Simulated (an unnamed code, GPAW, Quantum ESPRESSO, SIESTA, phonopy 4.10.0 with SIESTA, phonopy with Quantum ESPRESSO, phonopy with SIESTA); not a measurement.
# BaSc3 (Fm-3m): zone-centre modes from displaced atoms, part 2 of 2

Is this structure of BaSc3 (Fm-3m) stable at the zone centre, and do the programs agree?

Quantum ESPRESSO 7.5; DFT PBE, plane waves, GBRV ultrasoft pseudopotentials (first level; the others are named where they enter).

So far. Step 5 (From forces to phonons, Quantum ESPRESSO PBE (own cell)): The lowest optical mode at Γ lies at 103 cm⁻¹. Step 7 (Displaced cells, SIESTA PBE DZP): The largest force components lie between 0.040 and 0.080 eV/Å.

The structure was built from a prototype and need not be the compound's stable phase.

## Step 8: From forces to phonons, SIESTA PBE DZP

Level of this step: DFT PBE, numerical atomic orbitals (DZP), PseudoDojo norm-conserving pseudopotentials converted to PSML (phonopy 4.10.0 with SIESTA).

Contents of phonons.py:

```python
import numpy as np
import phonopy

ph = phonopy.load('phonopy_disp.yaml', produce_fc=False, is_nac=False)
f = np.load('forces.npy')
ph.forces = f - f.mean(axis=1, keepdims=True)
ph.produce_force_constants()
ph.symmetrize_force_constants()
ph.run_qpoints([[0, 0, 0]])
print('THz', np.round(ph.qpoints.frequencies[0], 3))
ph.set_irreps([0, 0, 0], degeneracy_tolerance=0.05)
ph.show_irreps()
```

The run is started by

```sh
> python phonons.py
```

What it wrote:

```text
THz [-0.    -0.    -0.     3.785  3.785  3.785  3.927  3.927  3.927  5.44
  5.44   5.44 ]

-------------------------------
  Irreducible representations
-------------------------------
q-point: [0. 0. 0.]
Point group: m-3m
Point group at q-point: m-3m

Original rotation matrices:

     1         2         3         4         5         6
 --------  --------  --------  --------  --------  --------
  1  0  0  -1  0  0   1  1  1  -1 -1 -1   0  1  0   0 -1  0
  0  1  0   0 -1  0   0  0 -1   0  0  1   1  0  0  -1  0  0
  0  0  1   0  0 -1  -1  0  0   1  0  0  -1 -1 -1   1  1  1

     7         8         9        10        11        12
 --------  --------  --------  --------  --------  --------
  0  0 -1   0  0  1   0  0  1   0  0 -1  -1  0  0   1  0  0
  1  1  1  -1 -1 -1  -1 -1 -1   1  1  1   0 -1  0   0  1  0
  0 -1  0   0  1  0   1  0  0  -1  0  0   1  1  1  -1 -1 -1

    13        14        15        16        17        18
 --------  --------  --------  --------  --------  --------
 -1 -1 -1   1  1  1   0 -1  0   0  1  0   0  0  1   0  0 -1
  0  0  1   0  0 -1  -1  0  0   1  0  0   0  1  0   0 -1  0
  0  1  0   0 -1  0   0  0 -1   0  0  1  -1 -1 -1   1  1  1

    19        20        21        22        23        24
 --------  --------  --------  --------  --------  --------
 -1  0  0   1  0  0  -1 -1 -1   1  1  1   0 -1  0   0  1  0
  0  0 -1   0  0  1   1  0  0  -1  0  0   1  1  1  -1 -1 -1
  0 -1  0   0  1  0   0  0  1   0  0 -1  -1  0  0   1  0  0

    25        26        27        28        29        30
 --------  --------  --------  --------  --------  --------
  1  0  0  -1  0  0   1  1  1  -1 -1 -1   0  1  0   0 -1  0
 -1 -1 -1   1  1  1   0 -1  0   0  1  0   0  0  1   0  0 -1
  0  1  0   0 -1  0   0  0 -1   0  0  1   1  0  0  -1  0  0

    31        32        33        34        35        36
 --------  --------  --------  --------  --------  --------
  0  0 -1   0  0  1  -1 -1 -1   1  1  1   0 -1  0   0  1  0
[...]
37        38        39        40        41        42
 --------  --------  --------  --------  --------  --------
[...]
43        44        45        46        47        48
 --------  --------  --------  --------  --------  --------
[...]
Transformation matrix:

-0.500  0.000 -0.500
 0.000  0.500  0.500
 0.500  0.500  0.000

Rotation matrices after transformation matrix:

     E         i        C4        S4       C4^2       sgh
 --------  --------  --------  --------  --------  --------
[...]
C4        S4       C4^2       sgh       C2        sgd
 --------  --------  --------  --------  --------  --------
[...]
C4^2       sgh       C2        sgd       C3        S6
 --------  --------  --------  --------  --------  --------
[...]
C2        sgd       C3        S6        C4        S4
 --------  --------  --------  --------  --------  --------
[...]
C3        S6        C2        sgd       C3        S6
 --------  --------  --------  --------  --------  --------
[...]
C4        S4        C3        S6        C4        S4
 --------  --------  --------  --------  --------  --------
[...]
0  1  0   0 -1  0   0  0  1   0  0 -1   0  0  1   0  0 -1
  1  0  0  -1  0  0   1  0  0  -1  0  0   0 -1  0   0  1  0

    C3        S6        C2        sgd       C3        S6
 --------  --------  --------  --------  --------  --------
  0 -1  0   0  1  0  -1  0  0   1  0  0   0 -1  0   0  1  0
  0  0  1   0  0 -1   0  0  1   0  0 -1   0  0 -1   0  0  1
 -1  0  0   1  0  0   0  1  0   0 -1  0   1  0  0  -1  0  0

    C2        sgd       C3        S6        C4        S4
 --------  --------  --------  --------  --------  --------
 -1  0  0   1  0  0   0  1  0   0 -1  0   1  0  0  -1  0  0
  0  0 -1   0  0  1   0  0 -1   0  0  1   0  0 -1   0  0  1
  0 -1  0   0  1  0  -1  0  0   1  0  0   0  1  0   0 -1  0

Character table:

  1 (  -0.000): T1u
    ( 3,   0.0) ( 3, 180.0) ( 1,   0.0) ( 1, 180.0) ( 1, 180.0) ( 1,   0.0)
    ( 1,   0.0) ( 1, 180.0) ( 1, 180.0) ( 1,   0.0) ( 1, 180.0) ( 1,   0.0)
    ( 1, 180.0) ( 1,   0.0) ( 1, 180.0) ( 1,   0.0) ( 0,   0.0) ( 0,   0.0)
    ( 1, 180.0) ( 1,   0.0) ( 0,   0.0) ( 0,   0.0) ( 1,   0.0) ( 1, 180.0)
    ( 0,   0.0) ( 0,   0.0) ( 1, 180.0) ( 1,   0.0) ( 0,   0.0) ( 0,   0.0)
    ( 1,   0.0) ( 1, 180.0) ( 0,   0.0) ( 0,   0.0) ( 1,   0.0) ( 1, 180.0)
    ( 0,   0.0) ( 0,   0.0) ( 1, 180.0) ( 1,   0.0) ( 0,   0.0) ( 0,   0.0)
    ( 1, 180.0) ( 1,   0.0) ( 0,   0.0) ( 0,   0.0) ( 1,   0.0) ( 1, 180.0)

  4 (   3.785): T2g
    ( 3,   0.0) ( 3,   0.0) ( 1, 180.0) ( 1, 180.0) ( 1, 180.0) ( 1, 180.0)
    ( 1, 180.0) ( 1, 180.0) ( 1, 180.0) ( 1, 180.0) ( 1,   0.0) ( 1,   0.0)
    ( 1, 180.0) ( 1, 180.0) ( 1,   0.0) ( 1,   0.0) ( 0,   0.0) ( 0,   0.0)
    ( 1,   0.0) ( 1,   0.0) ( 0,   0.0) ( 0,   0.0) ( 1, 180.0) ( 1, 180.0)
    ( 0,   0.0) ( 0,   0.0) ( 1,   0.0) ( 1,   0.0) ( 0,   0.0) ( 0,   0.0)
    ( 1, 180.0) ( 1, 180.0) ( 0,   0.0) ( 0,   0.0) ( 1, 180.0) ( 1, 180.0)
    ( 0,   0.0) ( 0,   0.0) ( 1,   0.0) ( 1,   0.0) ( 0,   0.0) ( 0,   0.0)
    ( 1,   0.0) ( 1,   0.0) ( 0,   0.0) ( 0,   0.0) ( 1, 180.0) ( 1, 180.0)

  7 (   3.927): T1u
[...]
10 (   5.440): T1u
    ( 3,   0.0) ( 3, 180.0) ( 1,   0.0) ( 1, 180.0) ( 1, 180.0) ( 1,   0.0)
    ( 1,   0.0) ( 1, 180.0) ( 1, 180.0) ( 1,   0.0) ( 1, 180.0) ( 1,   0.0)
    ( 1, 180.0) ( 1,   0.0) ( 1, 180.0) ( 1,   0.0) ( 0,   0.0) ( 0,   0.0)
    ( 1, 180.0) ( 1,   0.0) ( 0,   0.0) ( 0,   0.0) ( 1,   0.0) ( 1, 180.0)
    ( 0,   0.0) ( 0,   0.0) ( 1, 180.0) ( 1,   0.0) ( 0,   0.0) ( 0,   0.0)
    ( 1,   0.0) ( 1, 180.0) ( 0,   0.0) ( 0,   0.0) ( 1,   0.0) ( 1, 180.0)
    ( 0,   0.0) ( 0,   0.0) ( 1, 180.0) ( 1,   0.0) ( 0,   0.0) ( 0,   0.0)
    ( 1, 180.0) ( 1,   0.0) ( 0,   0.0) ( 0,   0.0) ( 1,   0.0) ( 1, 180.0)
```

Worked out from the results:

- highest optical zone-centre mode (no LO-TO term): 181.4 cm⁻¹
- lowest optical zone-centre mode: 126.3 cm⁻¹

No LO-TO term; unit eigenvectors of the mass-weighted matrix. Modes at Γ, with each element's share of the kinetic energy:

| mode | frequency (cm⁻¹) | symmetry | Ba % | Sc % |
| --- | --- | --- | --- | --- |
| 1 | 0.0 | T1u | 50 | 50 |
| 2 | 0.0 | T1u | 50 | 50 |
| 3 | 0.0 | T1u | 50 | 50 |
| 4 | 126.3 | T2g | 0 | 100 |
| 5 | 126.3 | T2g | 0 | 100 |
| 6 | 126.3 | T2g | 0 | 100 |
| 7 | 131.0 | T1u | 32 | 68 |
| 8 | 131.0 | T1u | 32 | 68 |
| 9 | 131.0 | T1u | 32 | 68 |
| 10 | 181.4 | T1u | 17 | 83 |
| 11 | 181.4 | T1u | 17 | 83 |
| 12 | 181.4 | T1u | 17 | 83 |

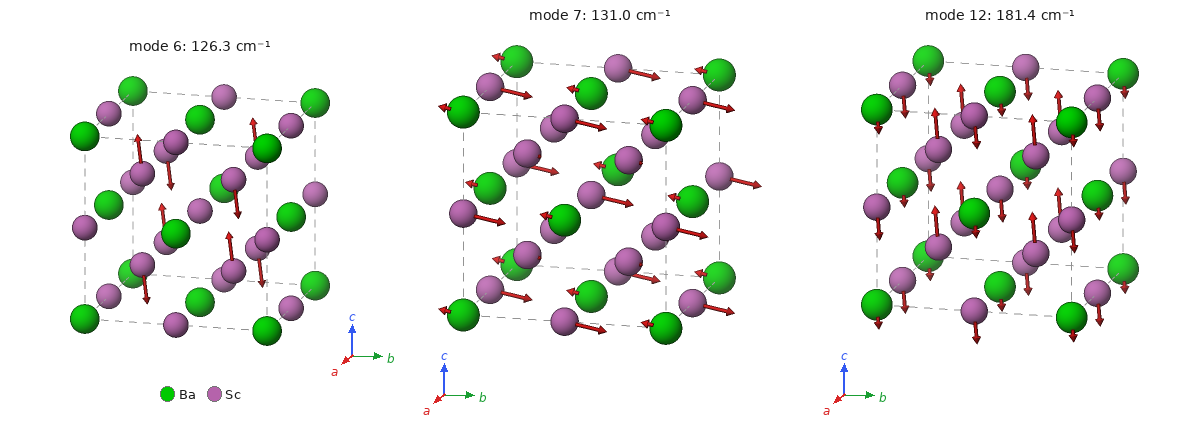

Displacement patterns of modes 6, 7 and 12 at Γ; arrows are exaggerated. Some periodic images of atoms are drawn too.

The highest optical mode goes from 162 cm⁻¹ in the first level to 181 cm⁻¹ in the same cell.

## Step 9: The two compared: Quantum ESPRESSO PBE GBRV ultrasoft 40 (own cell) and SIESTA PBE DZP

Both runs label their modes, so like is set beside like.

Worked out from the results:

* root-mean-square difference: 21.87 cm⁻¹
* largest difference: 27.72 cm⁻¹

Optical modes, paired by symmetry label. Frequencies side by side, by row:

| q (reciprocal lattice) | mode | Quantum ESPRESSO PBE GBRV ultrasoft 40 (own cell) (cm⁻¹) | SIESTA PBE DZP (cm⁻¹) |
| --- | --- | --- | --- |
| 0 0 0 | 4 | 103.3 | 131 |
| 0 0 0 | 5 | 103.3 | 131 |
| 0 0 0 | 6 | 103.3 | 131 |
| 0 0 0 | 7 | 109.3 | 126.3 |
| 0 0 0 | 8 | 109.3 | 126.3 |
| 0 0 0 | 9 | 109.3 | 126.3 |
| 0 0 0 | 10 | 162 | 181.4 |
| 0 0 0 | 11 | 162 | 181.4 |
| 0 0 0 | 12 | 162 | 181.4 |

The largest difference on the solved modes is 27.7 cm⁻¹, 17 % of the first level's highest frequency, on a mode that goes from 103 to 131 cm⁻¹. With one functional a miss of this size is no scatter between programs: it points to the atomic-orbital basis or the pseudopotentials of the second run.

## Step 10: The ladder

Results are set side by side.

Optical modes at the zone centre, no LO-TO term. Levels:

| level | volume (Å³/atom) | highest (cm⁻¹) | median (cm⁻¹) | lowest optical (cm⁻¹) | imaginary modes |
| --- | --- | --- | --- | --- | --- |
| Quantum ESPRESSO PBE GBRV ultrasoft 40 (own cell) | 30.24 | 162 | 109.3 | 103.3 | 0 |
| SIESTA PBE DZP | 30.24 | 181.4 | 131 | 126.3 | 0 |

The highest mode spans 162.0 to 181.4 cm⁻¹ over the rows.

## Step 11: Results

```yaml
space_group_after_relaxation: Fm-3m
highest_and_lowest_optical_mode_quantum_espresso_pbe_gbrv_ultrasoft_40_own_cell: 162 and 103 cm⁻¹
highest_and_lowest_optical_mode_siesta_pbe_dzp: 181 and 126 cm⁻¹
highest_optical_zone_centre_mode_no_lo_to_term_first_level: 162.0 cm⁻¹
```

What this shows: With Quantum ESPRESSO PBE the optical modes of BaSc3 at the zone centre run from 103 to 162 cm⁻¹, so it is stable at Γ. In the first level's cell, SIESTA PBE DZP misses Quantum ESPRESSO PBE GBRV ultrasoft 40 by 14 % of its highest frequency (root mean square). No phonons were obtained from GPAW PBE szp(dzp). No row of the table has an imaginary mode at the zone centre; other wavevectors were not solved. These are harmonic frequencies at zero temperature: anharmonic shifts and linewidths and thermal expansion are left out. Spin-orbit coupling is left out, which can matter for the heavy elements here. In a metal the frequencies hang on the k mesh and the smearing, most of all near Kohn anomalies. The runs are without spin polarisation, although the cell has an odd electron count or an open d or f shell, so a magnetic state was not tested. The structure is a hypothetical one, built on a prototype. The electrons are smeared by 0.1 eV in the forces, which acts like an electron temperature; in a metal or semimetal, modes can move by several per cent with it and with the k mesh.

Wall times in the study that this comes from, which may hold more runs than are used here (PBE, BaSc3, 4 atoms), all on 4 threads of Arm Neoverse V2, shared host:

| program | run | k-mesh | cutoff | basis | supercell | wall time |
| --- | --- | --- | --- | --- | --- | --- |
| unnamed code | SCF | 4×4×4 | 420 eV | – | – | 1.1 s |

[Host names and launcher messages were left out of these logs when they were recorded.]

[Logs are printed without paths, hosts, clocks, repeated set-up lines and the standing remarks that a program may print on its own settings, such as how far it seeks lower states.]

[Hosts, paths, dates, database ids (printed as entryN), source tags and the programs' standing remarks are cut or masked in the printed files.]
